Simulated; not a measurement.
# Emission and its phonon sideband, S = 30.0

A model of a colour centre with displaced harmonic modes; the modes are chosen for illustration and stand for no material. The left panel shows three vibrations and how strongly an electronic transition excites each, the right one the spectrum that follows, at 300 K, 400 K and 600 K. The transition without any vibration lies at 2.140 eV (dashed).

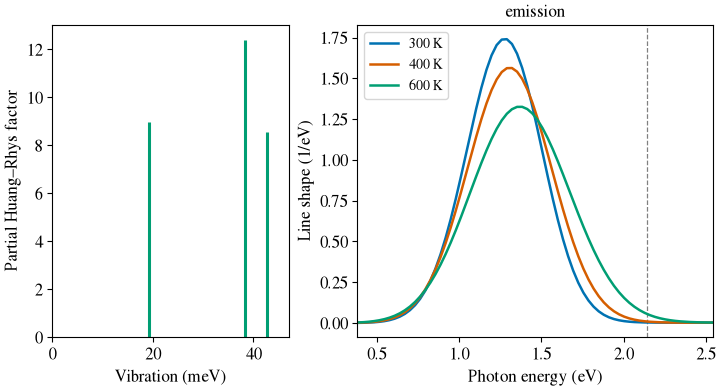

The Huang–Rhys factors add up to 29.95, the mean number of quanta that the transition leaves behind at low temperature. The mode at 38.3 meV carries the largest part of the relaxation energy, which is 1.01 eV in all. At absolute zero the zero-phonon line has a share exp(−29.95) = 9.8 × 10⁻¹⁴ of the line shape, before the factor of the photon energy that emission and absorption add, so the spectrum is all sideband. From 300 K to 600 K the emission's width at half height goes from 527 to 682 meV.

Values given without a source come from calculations.

Run time: 2.4 s on 1 thread of Arm Neoverse N1, shared host (sum-sidebands (post-processing)).
